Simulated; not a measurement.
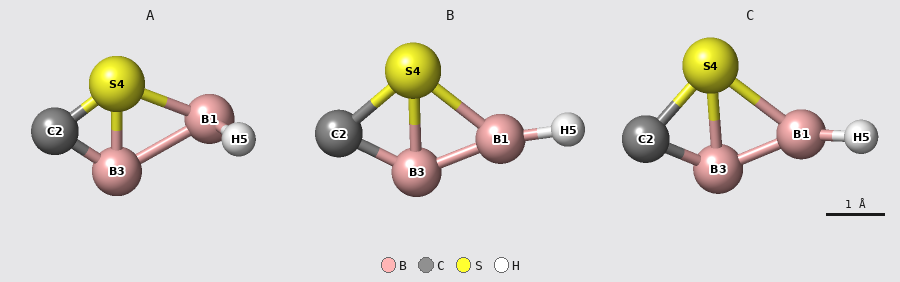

3 geometries from one relaxation of CHB$_{2}$S (charge +1), in shuffled order. The picture is a ball-and-stick view, seen at a tilt.



Theory: RKS PBE-D4/def2-SVP. (force threshold 0.03 eV/Å; at most 250 steps)

> Put them in the order of the run, from the start to the converged end.

A, C, B. They are steps 0, 3, 10, at +6.399 eV, +0.160 eV relative to the last. H5 moves most after the best rigid fit: 0.65 Å. By element the largest moves are H 0.65 Å, B 0.60 Å, C 0.39 Å, S 0.30 Å. Near-neighbour distances that change, for instance: C2–S4 1.372 → 1.793 Å, B3–S4 1.631 → 1.929 Å, B1–B3 1.867 → 1.620 Å, C2–B3 1.372 → 1.533 Å. Bond angles that change, for instance: B3–B1–H5 100.2° → 165.6°, S4–B1–H5 100.2° → 130.7°, B1–S4–C2 117.4° → 97.3°. The energy falls by 6.399 eV in 9 accepted moves (10 points after the start). Largest force component: 26 eV/Å at the start, 0.011 eV/Å at the end. The line search rejected the trial step at point 5 of the run, counted from 0.

Cost: the run behind this (5 atoms in its input) took 10 s (wall time) on 2 threads of Arm Neoverse V2. Launch command: `dft run in.yaml --threads 2 --pin off --events-out ev --progress --plain --max-ram 4352MiB`. The host was shared, and the program was a development build.
